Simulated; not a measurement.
## Geometry relaxation, with input and output: H$_{2}$O

System: H$_{2}$O.
Method: RKS PBE0-D4/def2-SVPD.

Figures and captions count atoms from 1; the log counts them from 0 in places.

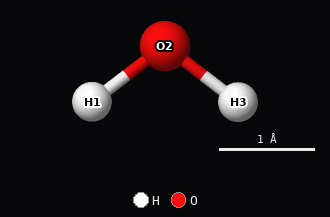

**Figure 1.** The structure as given in the input (ball-and-stick view, seen on its broad side; atoms are numbered from 1 in the order of the input). Bond lengths as drawn: H–O 0.97 Å.

The input:
```yaml
crystal:
  periodic: [false, false, false]
  atoms:
    - { symbol: H, position_ang: [-0.004442, 0.0, -0.009228] }
    - { symbol: O, position_ang: [-0.003186, 0.0, 0.962675] }
    - { symbol: H, position_ang: [0.937628, 0.0, 1.206553] }
basis:
  gaussian: { orbitals: def2-SVPD }
hamiltonian:
  xc: pbe0
  dispersion: d4
output:
  forces: true
relax:
  f_tol: 0.003
  max_steps: 120
```

Run on 1 thread of Intel Xeon (Granite Rapids), 64 GiB of memory available, shared host.

Launched with:
```bash
dft run input.yaml --threads 1 --pin off --max-ram 2560MiB --backend cpu --events-out ev --progress --plain --runs-dir out
```

The program's output:
```
The last accepted step is kept in [file] (removed where the run ends without a failure and the disk answers)
Engine: dft, x86_64-unknown-linux-gnu
Functional definition: PBE0
  parameter a = 0.25
  parameter kappa = 0.804
  parameter beta = 0.06672455060314922
  exchange = (1 - a)*pbe_x(kappa = kappa, mu = beta*pi^2/3) + a*exact_x
  correlation = pbe_c(beta = beta)
313 factors; their error is unknown
mean field evaluation 1: about -2072.2909 eV, gradient 4.7e1 eV
mean field evaluation 2: about -2065.5618 eV, gradient 7.6e1 eV
mean field evaluation 4: about -2076.0953 eV, gradient 1.5e-1 eV
mean field evaluation 8: about -2076.1046 eV, gradient 1.4e-1 eV
mean field -2076.10461608 eV, -76.2954374066 hartree, gradient 1.1e-5 eV, S^2 0.000000; 0 other end points of the search recorded, 0 dependent functions left out
the calculation of the forces begins
reference -2076.10463952 eV, -76.2954382683 hartree; 5, 5 occupied and 34, 34 virtual orbitals, 313 factors
relax step   1: F+E_penalty+E_count = -2076.10891146 eV  Δ(F+E_penalty+E_count) = +0.000e0 eV  max|allowed force component| = 5.578e-1 eV/Å  Δτ_max = 0.0000 Å  (22 SCF iters, accepted)
these checks for a lower state are left out or cut short: starts, cluster_reference, orbital_swaps, neighbouring_geometries, increment
313 factors; their error is unknown
mean field evaluation 16: about -2076.1000 eV, gradient 8.1e-1 eV
mean field -2076.11048040 eV, -76.2956529163 hartree, gradient 4.0e-6 eV, S^2 0.000000; 0 other end points of the search recorded, 0 dependent functions left out
the calculation of the forces begins
reference -2076.11050385 eV, -76.2956537781 hartree; 5, 5 occupied and 34, 34 virtual orbitals, 313 factors
relax step   2: F+E_penalty+E_count = -2076.11475034 eV  Δ(F+E_penalty+E_count) = -5.839e-3 eV  max|allowed force component| = 1.588e-1 eV/Å  Δτ_max = 0.0068 Å  (26 SCF iters, accepted)
these checks for a lower state are left out or cut short: starts, cluster_reference, orbital_swaps, neighbouring_geometries, increment
313 factors; their error is unknown
mean field -2076.11089722 eV, -76.2956682344 hartree, gradient 4.0e-6 eV, S^2 0.000000; 0 other end points of the search recorded, 0 dependent functions left out
the calculation of the forces begins
reference -2076.11092068 eV, -76.2956690964 hartree; 5, 5 occupied and 34, 34 virtual orbitals, 313 factors
relax step   3: F+E_penalty+E_count = -2076.11515811 eV  Δ(F+E_penalty+E_count) = -4.078e-4 eV  max|allowed force component| = 2.174e-2 eV/Å  Δτ_max = 0.0020 Å  (26 SCF iters, accepted)
these checks for a lower state are left out or cut short: starts, cluster_reference, orbital_swaps, neighbouring_geometries, increment
313 factors; their error is unknown
mean field evaluation 32: about -2076.1018 eV, gradient 1.7e-1 eV
mean field -2076.11094625 eV, -76.2956700362 hartree, gradient 6.1e-6 eV, S^2 0.000000; 0 other end points of the search recorded, 0 dependent functions left out
the calculation of the forces begins
reference -2076.11096972 eV, -76.2956708985 hartree; 5, 5 occupied and 34, 34 virtual orbitals, 313 factors
relax step   4: F+E_penalty+E_count = -2076.11520536 eV  Δ(F+E_penalty+E_count) = -4.725e-5 eV  max|allowed force component| = 1.093e-4 eV/Å  Δτ_max = 0.0015 Å  (19 SCF iters, accepted)
```

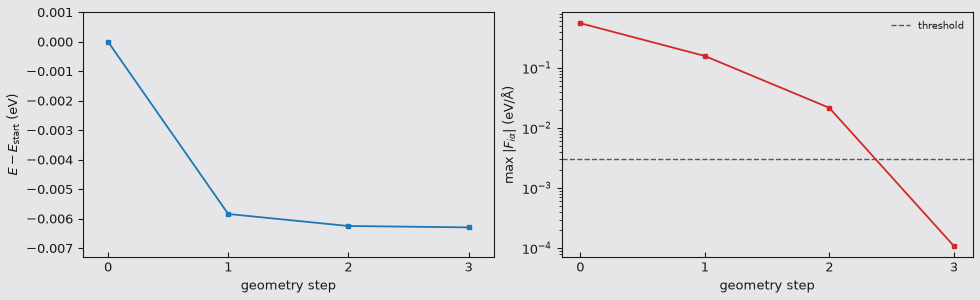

**Figure 2.** Progress of the relaxation, step by step (the first geometry is step 0 here and step 1 in the log). The energy falls by 0.006 eV in 3 geometry steps. Largest force component: 0.56 eV/Å at the start, 0.00011 eV/Å at the end. The largest moves after the best rigid fit, 0.007 Å, are those of H1, O2 and H3. By element the largest moves are H 0.007 Å, O 0.007 Å. Among the contacts that change: H1–O2 0.972 → 0.961 Å. (Atoms are counted from 1 in the order of the input.)

```
313 factors; their error is unknown
mean field -2076.11094625 eV, -76.2956700362 hartree, gradient 6.2e-6 eV, S^2 0.000000; 1 other end points of the search recorded, 0 dependent functions left out
the calculation of the forces begins
reference -2076.11096972 eV, -76.2956708985 hartree; 5, 5 occupied and 34, 34 virtual orbitals, 313 factors
Total energy: -2076.11522883 eV, -76.2958274180 hartree
Atom 0 at    -0.003410     0.000000    -0.002308 Å, force    -0.000036     0.000000     0.000066 eV/Å
Atom 1 at     0.002225    -0.000000     0.958483 Å, force     0.000109    -0.000000    -0.000085 eV/Å
Atom 2 at     0.931185     0.000000     1.203826 Å, force    -0.000073     0.000000     0.000018 eV/Å
Dipole moment:     0.311213    -0.000000    -0.241148 e Å
```

Trajectory as extended XYZ (Å, eV, eV/Å), 4 frames, from step=1 to step=4:
```
3
Properties=species:S:1:pos:R:3:forces:R:3 step=1 energy=-2076.10891
H    -0.0044    0.0000   -0.0092   -0.0045   0.0000   0.5578
O    -0.0032    0.0000    0.9627    0.5457   0.0000  -0.4228
H     0.9376    0.0000    1.2066   -0.5412   0.0000  -0.1349
3
Properties=species:S:1:pos:R:3:forces:R:3 step=2 energy=-2076.11475
H    -0.0019    0.0000   -0.0030   -0.0283   0.0000   0.1275
O    -0.0003    0.0000    0.9605    0.1588   0.0000  -0.1230
H     0.9322    0.0000    1.2025   -0.1305   0.0000  -0.0045
3
Properties=species:S:1:pos:R:3:forces:R:3 step=3 energy=-2076.11516
H    -0.0021    0.0000   -0.0016   -0.0206   0.0000  -0.0041
O     0.0012    0.0000    0.9592    0.0217   0.0000  -0.0168
H     0.9308    0.0000    1.2024   -0.0012   0.0000   0.0209
3
Properties=species:S:1:pos:R:3:forces:R:3 step=4 energy=-2076.11521
H    -0.0034    0.0000   -0.0023    0.0000   0.0000   0.0001
O     0.0022    0.0000    0.9585    0.0001   0.0000  -0.0001
H     0.9312    0.0000    1.2038   -0.0001   0.0000   0.0000
```

Results in brief:

| quantity | value |
| --- | --- |
| outcome | converged |
| total energy | −2076.1152 eV |
| mean-field energy | −2076.1110 eV |
| largest force (length of the vector) at the end | under 0.001 eV/Å |
| wall time | 0.74 s |
| peak memory | 0.099 GiB |
